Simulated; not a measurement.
## Generalised stacking fault on (111) (shuffle set) of a GaAs-GaSb solid solution (48 atoms): a reference run and its variants

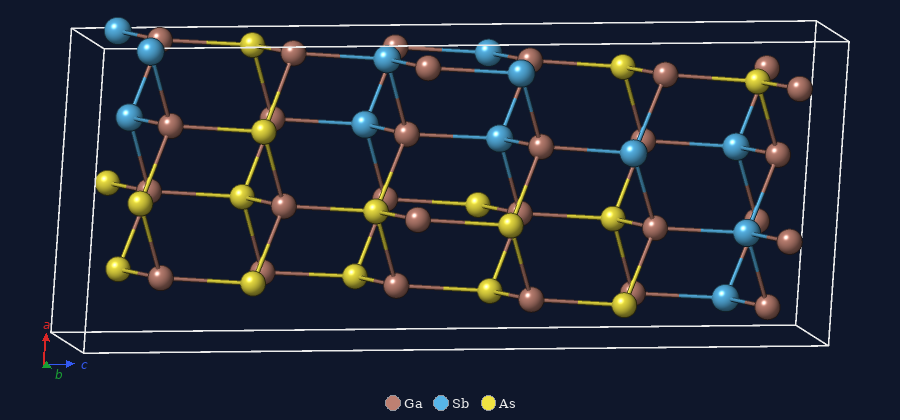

The cell (gallium pink, antimony blue, arsenic yellow). Some periodic images of atoms are drawn too.

The cell holds 48 atoms: 24 Ga, 10 Sb and 14 As. Its edges and angles: a = 8.267 Å, b = 7.159 Å, c = 20.296 Å, α = 90.0°, β = 86.1°, γ = 90.0°. It derives from GaAs and GaSb. Zinc-blende GaAs lattice (a = 5.8453 Å, the value set for the mixture), cell with z along [111], 2 x 1 x 2 periods; the third cell vector is tilted by 0.333 of 1/2[1-10] and lengthened by 0 Å, so the cell holds one fault (shuffle set); displaced by a Gaussian of 0.01 Å; 10 of 24 As sites given to Sb at random (lattice constant by Vegard's rule between GaAs and GaSb).

Geometry: as built.

Reference run: Kohn-Sham DFT, PBE, PAW (set soft_2), plane waves, cutoff 420 eV, k-mesh 2×2×1, gaussian smearing of 0.025 eV.

| Property | Result |
| --- | --- |
| r.m.s. force component | 0.569 eV/Å |
| pressure | 3.535 GPa |
| gap (highest filled to lowest empty level) | 0.051 eV |
| SCF cycles | 8 |
| time | 5.1 min on 4 threads of Intel Xeon Platinum 8259CL at 2.50GHz (Skylake/Cascade Lake), shared host |

Variants, in no order:
A. functional PBEsol
B. Γ point alone
C. cutoff 300 eV
D. functional r2SCAN (500 eV)

Q: Order the variants from the smallest to the largest r.m.s. change of the forces.

C, A, D, B.

| variant | Δ force, r.m.s. (meV/Å) | share of r.m.s. force (%) |
| --- | --- | --- |
| C. cutoff 300 eV | 3.83 | 0.674 |
| A. functional PBEsol | 22.6 | 3.98 |
| D. functional r2SCAN (500 eV) | 51.2 | 9.00 |
| B. Γ point alone | 173 | 30.4 |

[Hosts, paths, dates, database ids (printed as entryN), source tags and the programs' standing remarks are cut or masked in the printed files.]
